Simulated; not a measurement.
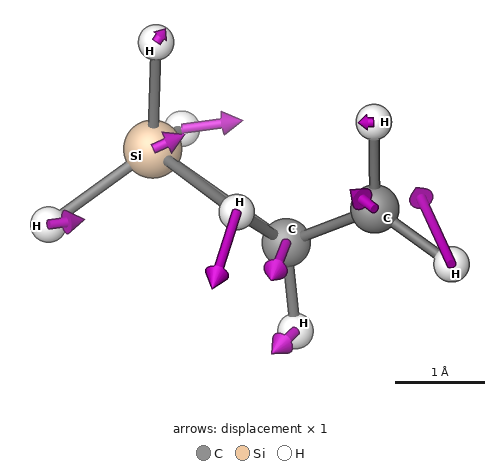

A relaxation of C$_{2}$H$_{7}$Si (charge +1). The starting structure is drawn; purple arrows show the displacements, at their true length. The two geometries are superimposed by the best rigid fit.

A ball-and-stick model, seen at a tilt.

All numbers below come from an electronic-structure code, RKS PBE-D4/def2-SVP. (force threshold 0.03 eV/Å; at most 250 steps)

### Atoms of which element are displaced furthest, and by how much?

Hydrogen: up to 1.62 Å, against 0.80 Å for carbon.

### Describe the change and its energy.

The largest move after the best rigid fit is that of an H atom, 1.62 Å. By element the largest moves are H 1.62 Å, C 0.80 Å, Si 0.41 Å. Among the contacts that change: H–Si 1.811 → 2.729 Å, C–Si 2.967 → 2.239 Å, C–Si 1.928 → 2.266 Å, C–H 1.060 → 1.106 Å. Among the angles between lasting bonds that change: C–C–Si 126.4° → 71.1°, C–C–H 78.7° → 121.4°, Si–C–H 67.6° → 102.6°. The energy falls by 35.5 kcal/mol in 12 geometry steps. The largest force component goes from 3.1 to 0.028 eV/Å.

Time and hardware: the run behind this (10 atoms in its input) took 17 s (wall time) on 2 threads of Arm Neoverse V1. Command: `dft run in.yaml --threads 2 --pin off --events-out ev --progress --plain --max-ram 4352MiB`. The host was shared, so the time is rough. The program was a development build.
